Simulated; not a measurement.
H₂O and related structures: several calculations on one system

## 1. Relaxation

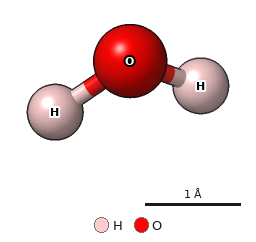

This is the input geometry for a relaxation of H2O. A ball-and-stick model, seen from a free direction.



Computed with RKS PBE0-D4/def2-TZVP.

Input file:
```yaml
crystal:
  periodic: [false, false, false]
  atoms:
    - {symbol: H, position_ang: [-0.177232, 0.453521, -1.383501]}
    - {symbol: O, position_ang: [-1.029594, 0.247087, -0.915264]}
    - {symbol: H, position_ang: [-1.570891, -0.284692, -1.507073]}
basis:
  gaussian: {orbitals: def2-TZVP}
hamiltonian: {xc: pbe0, dispersion: d4}
relax: {f_tol: 0.005, max_steps: 200}
```

What does the optimiser find from here?

Answer. The energy falls by 0.038 eV in 4 geometry steps. The largest force component goes from 1.6 to 0.00033 eV/Å. The atom that moves furthest after the best rigid fit is H1 (0.035 Å). Largest moves by element: H 0.035 Å, O 0.012 Å. Near-neighbour distances that change, for instance: H1–O2 0.994 → 0.960 Å. Among the angles between lasting bonds that change: H1–O2–H3 107.9° → 105.1°.

Final geometry:

```xyz
3

H    -0.2083    0.4376   -1.3850
O    -1.0212    0.2539   -0.9093
H    -1.5482   -0.2756   -1.5115
```

## 2. Relaxation

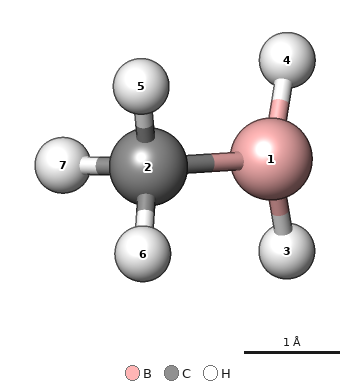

This is the input geometry for a relaxation of CH$_{5}$B. A ball-and-stick model, seen from a free direction.



These are results of an electronic-structure code, RKS PBE0-D4/def2-TZVP, not measurements.

Input
```yaml
crystal:
  periodic: [false, false, false]
  atoms:
    - {symbol: B, position_ang: [-0.609187, -0.675408, 0.394690]}
    - {symbol: C, position_ang: [-0.160287, 0.343022, 1.533647]}
    - {symbol: H, position_ang: [0.290476, -1.396500, -0.035696]}
    - {symbol: H, position_ang: [-1.614526, -1.314326, 0.608653]}
    - {symbol: H, position_ang: [-0.969995, 1.011316, 1.842860]}
    - {symbol: H, position_ang: [0.693604, 0.974409, 1.255973]}
    - {symbol: H, position_ang: [0.148525, -0.215855, 2.423433]}
basis:
  gaussian: {orbitals: def2-TZVP}
hamiltonian: {xc: pbe0, dispersion: d4}
relax: {f_tol: 0.005, max_steps: 200}
```

### Where does the relaxation end?

B1 moves most after the best rigid fit: 0.23 Å. Largest moves by element: B 0.23 Å, H 0.12 Å, C 0.01 Å. Among the contacts that change: B1–C2 1.592 → 1.548 Å, B1–H3 1.231 → 1.199 Å, B1–H4 1.210 → 1.199 Å, C2–H7 1.095 → 1.105 Å. Among the angles between lasting bonds that change: H3–B1–H4 111.1° → 118.1°, B1–C2–H7 109.5° → 103.4°, C2–B1–H3 114.8° → 120.9°. The energy falls by 13.0 kcal/mol in 6 geometry steps. The largest force component goes from 3 to 0.00057 eV/Å. The run took roughly 7 core-seconds on a shared host.

Final geometry:

```xyz
7

B    -0.5421   -0.8073    0.5707
C    -0.1641    0.3480    1.5295
H     0.2844   -1.3235   -0.1275
H    -1.6539   -1.2550    0.5535
H    -0.9900    0.9991    1.8215
H     0.6994    0.9416    1.2239
H     0.1448   -0.1762    2.4519
```

After the run, drawn alike:

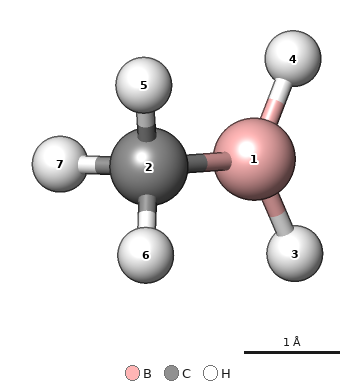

## 3. Reaction

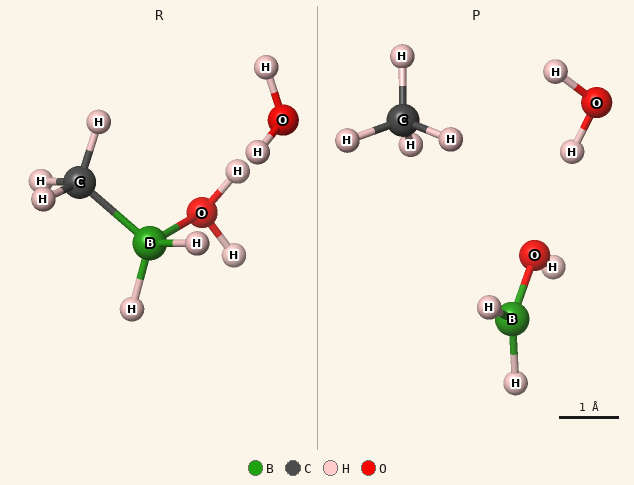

Reactant (R) and product (P) of one elementary step of CH$_{9}$BO$_{2}$. The picture is a ball-and-stick view, seen at a tilt.

Stationary points at PBE0-D4/def2-TZVP, single-point energies with CCSD(T)/CBS, r2SCAN-D4, PBE0-D4 (def2-TZVPP where no basis is named). The energies are electronic, without zero-point or thermal terms, and both ends are the minima reached downhill from the saddle, with any fragments still in contact. CCSD(T)/CBS stands for a frozen-core estimate: MP2 correlation extrapolated from def2-TZVPP and def2-QZVPP, CCSD(T) minus MP2 from the smaller set.

### What is the transition state like, and how high is the barrier?

Counted by bonded pieces, R holds CH₇BO + H₂O and P holds BH₃O + CH₄ + H₂O. From R over the saddle to P, bonds form: C–H (3.18 → 1.37 → 1.09 Å), H–O (1.67 → 1.05 → 0.96 Å). Bonds break: B–C (1.59 → 1.78 → 4.10 Å), H–O (0.99 → 1.42 → 2.00 Å), H–O (0.97 → 1.28 → 3.15 Å). Bonds that stay but change much: B–O (1.66 → 1.51 → 1.35 Å). The saddle has one imaginary mode, 1176i cm⁻¹. With CCSD(T)/CBS the barrier is 33.7 kcal/mol from R and 50.9 kcal/mol from P, and P lies 17.2 kcal/mol below R.

| level | barrier from R (kcal/mol) | barrier from P (kcal/mol) | P less R (kcal/mol) |
| --- | --- | --- | --- |
| CCSD(T)/CBS | 33.7 | 50.9 | −17.2 |
| r2SCAN-D4 | 27.7 | 41.9 | −14.2 |
| PBE0-D4 | 29.3 | 42.3 | −13.1 |

Against CCSD(T)/CBS, PBE0-D4 comes closest on the barrier from R (−4.4 kcal/mol) and r2SCAN-D4 misses most (−6.1 kcal/mol).

The saddle point in the same view, with dashed sticks for the bonds that form or break:

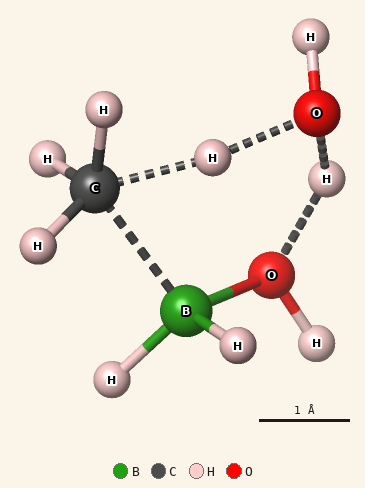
